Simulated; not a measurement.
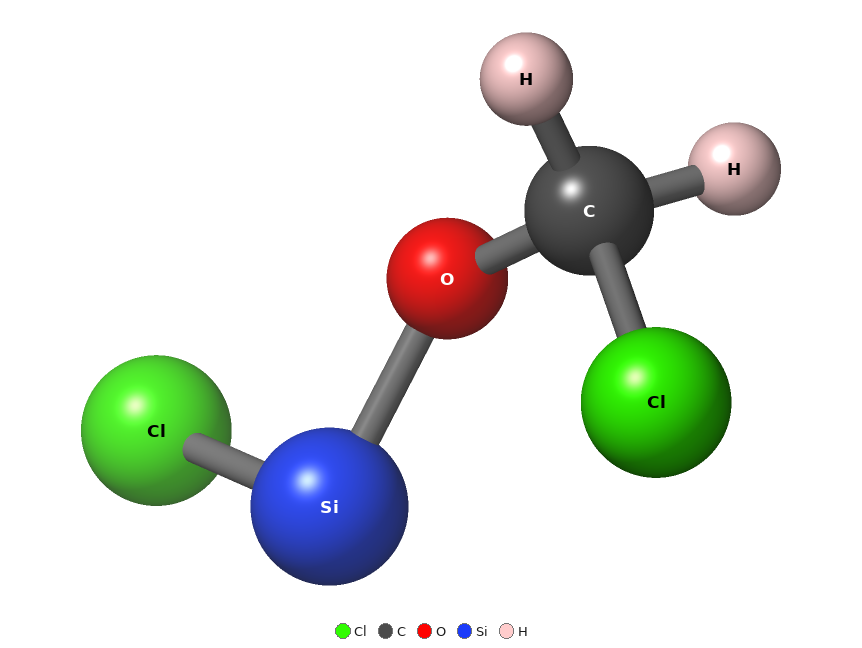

The structure as it stands in the input.

Input file:

```yaml
crystal:
  periodic: [false, false, false]
  atoms:
    - {symbol: Cl, position_ang: [-0.396667, -1.946301, 0.821731]}
    - {symbol: C, position_ang: [0.649045, -0.510839, 0.534922]}
    - {symbol: O, position_ang: [0.057238, 0.462704, -0.230492]}
    - {symbol: Si, position_ang: [-1.449678, 0.524264, -0.924546]}
    - {symbol: Cl, position_ang: [-1.231925, 2.405270, -1.805664]}
    - {symbol: H, position_ang: [0.891094, -0.116157, 1.521033]}
    - {symbol: H, position_ang: [1.542195, -0.886942, 0.037317]}
basis:
  gaussian: {orbitals: def2-SVP}
magnetization: {spin_polarized: true, initial_magnetization: 0}
hamiltonian: {xc: {name: revPBE}}
md: {timestep: 2 fs, n_steps: 50, ensemble: nvt_nose_hoover, temperature: 500, initial_velocities: maxwell_boltzmann, seed: 467}
```

Command:

```sh
dft run in.yaml --threads 2 --pin off --events-out ev --progress --plain --max-ram 4352MiB
```

Result (its end):

```
mean field -36020.65540860 eV, -1323.7346705890 hartree, gradient 1.3e-5 eV, S^2 0.000000; 1 other end points of the search recorded, 0 dependent functions left out
the calculation of the forces begins
reference -36020.65544890 eV, -1323.7346720700 hartree; 32, 32 occupied and 60, 60 virtual orbitals, 1003 factors
md step    50: t =   100.00 fs  T =   440.7 K  F+E_penalty+E_count = -36020.65540860 eV  E_kin = 0.284798 eV  conserved = -36020.45282794 eV  (33 SCF iters)
Total energy: -36020.65544890 eV, -1323.7346720700 hartree
Atom 0 at    -0.346041    -2.082712     0.934760 Å, force     0.213266     0.690613    -0.188526 eV/Å
Atom 1 at     0.604349    -0.534533     0.591486 Å, force     1.804233     0.281312    -0.720947 eV/Å
Atom 2 at     0.065332     0.377866    -0.343898 Å, force     1.068626    -0.830479     0.732210 eV/Å
Atom 3 at    -1.460216     0.553640    -0.982118 Å, force    -1.086448     0.648229    -0.744046 eV/Å
Atom 4 at    -1.262440     2.558960    -1.847386 Å, force     0.041428    -0.697817     0.298758 eV/Å
Atom 5 at     0.733485     0.054062     1.520323 Å, force    -0.222273    -0.403272     0.377194 eV/Å
Atom 6 at     1.690245    -0.854419     0.260354 Å, force    -1.818832     0.311414     0.245356 eV/Å
Dipole moment:     0.279544    -0.196064     0.274920 e Å
```

Self-consistency was reached.

The calculation behind this (7 atoms in its input) took 2.2 min of wall time on 2 threads of Arm Neoverse V1. The host was shared, so the time is rough. The program was a development build.
